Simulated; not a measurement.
**C₂H₆Al···HF (doublet): density, localisation and related maps**

```yaml
atoms:
  - { symbol: Al, position_ang: [0.0251, -0.6293, -0.0742] }
  - { symbol: H, position_ang: [-0.0579, -0.3449, 2.2169] }
  - { symbol: C, position_ang: [1.7254, 0.0595, -0.8171] }
  - { symbol: H, position_ang: [1.9676, -0.4476, -1.7695] }
  - { symbol: H, position_ang: [1.6313, 1.1388, -1.0441] }
  - { symbol: H, position_ang: [2.5937, -0.0732, -0.1505] }
  - { symbol: C, position_ang: [-1.6909, -0.1347, -0.9275] }
  - { symbol: H, position_ang: [-2.5841, -0.4225, -0.3495] }
  - { symbol: H, position_ang: [-1.7284, 0.9593, -1.0900] }
  - { symbol: H, position_ang: [-1.7802, -0.6080, -1.9224] }
  - { symbol: F, position_ang: [-0.1017, 0.5025, 1.7764] }
```

These are results of UKS r2SCAN-D4/cc-pVDZ, not measurements.

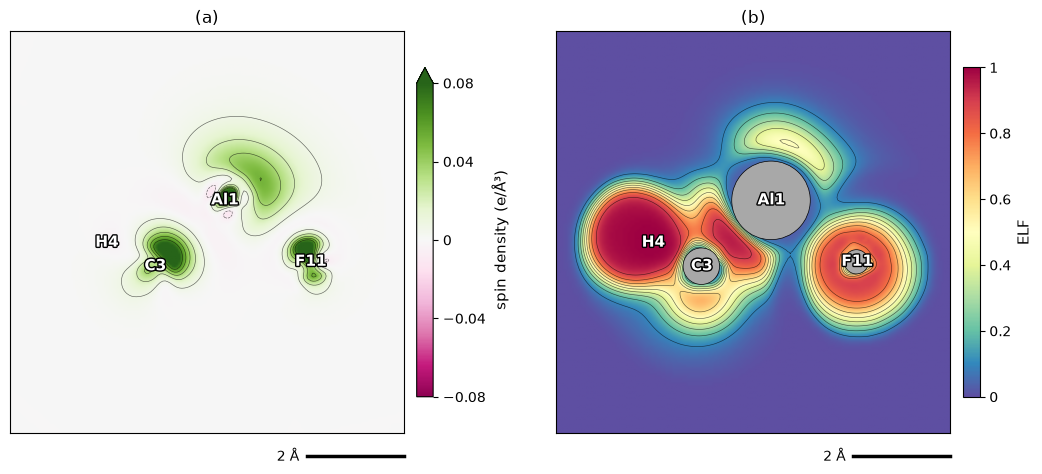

Figure 1. (a) spin density (α minus β); (b) ELF on the plane of atoms Al1, C3 and H4. Grey discs cover the atomic cores in the ELF map.

> What does the map show?

The plane passes through Al, C, H and F nuclei. Al1···F11 (2.17 Å): the ELF is about 0.20 at the midpoint. C–Al (1.98 Å): the ELF peaks at about 0.95 between the atoms (a polar covalent bond). C–H (1.11 Å): the ELF climbs to about 1 towards the hydrogen, as it does in any bond to H (an ordinary covalent bond to hydrogen). The ELF also peaks beside F11, away from the bonds: non-bonding electrons, paired or unpaired. The unpaired spin (1 electron) lies mostly on Al1 (about 0.7) and H2 (about 0.1), in electrons by Hirshfeld's partition.

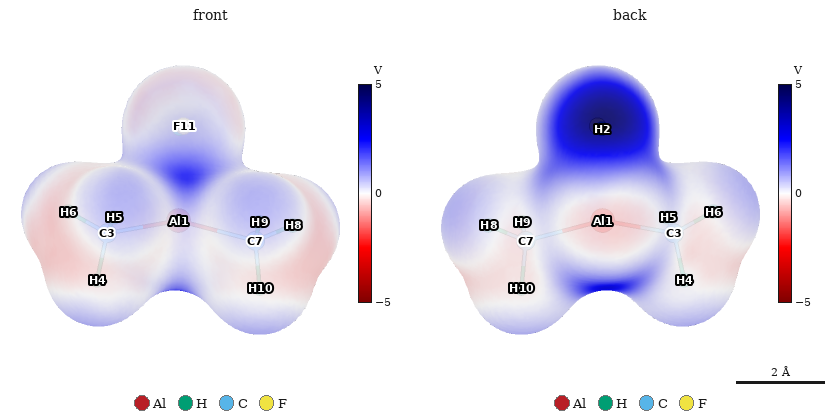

Figure 2. The molecular electrostatic potential painted on the density surface at 0.004 e/bohr³, seen from the front and from behind; the colour scale runs from red (negative) to blue (positive).

> Describe the electrostatic potential map.

The most negative region (about −0.5 V) lies over C3 and C7, the most positive (about +4.3 V) over H2.

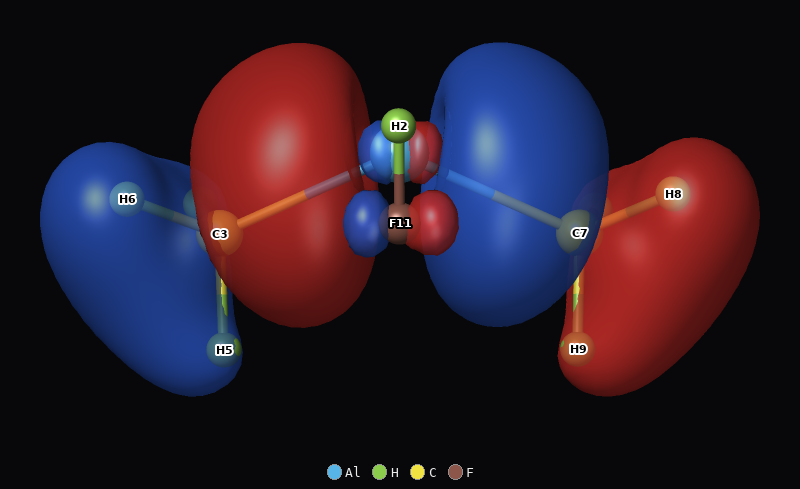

Figure 3. The HOMO−1 (α) at ±0.08 Å⁻³ᐟ² (blue and red are the two phases), seen from one side.

> Where does this orbital lie, and at what energy?

By Hirshfeld shares it lies mainly on C3 (about 30 %), C7 (about 30 %) and Al1 (about 20 %). Its energy is −6.51 eV.

The r2SCAN-D4/cc-pVDZ relaxation behind this (11 atoms in its input) took 77 s on 4 threads of Intel Xeon Platinum 8223CL (Skylake/Cascade Lake), with a peak memory of 0.3 GiB. The command was `dft run input.yaml --threads 4 --pin off --max-ram 5120MiB --backend cpu --events-out ev --progress --plain --runs-dir out`. The host was shared, so the time is rough. The program was a development build.
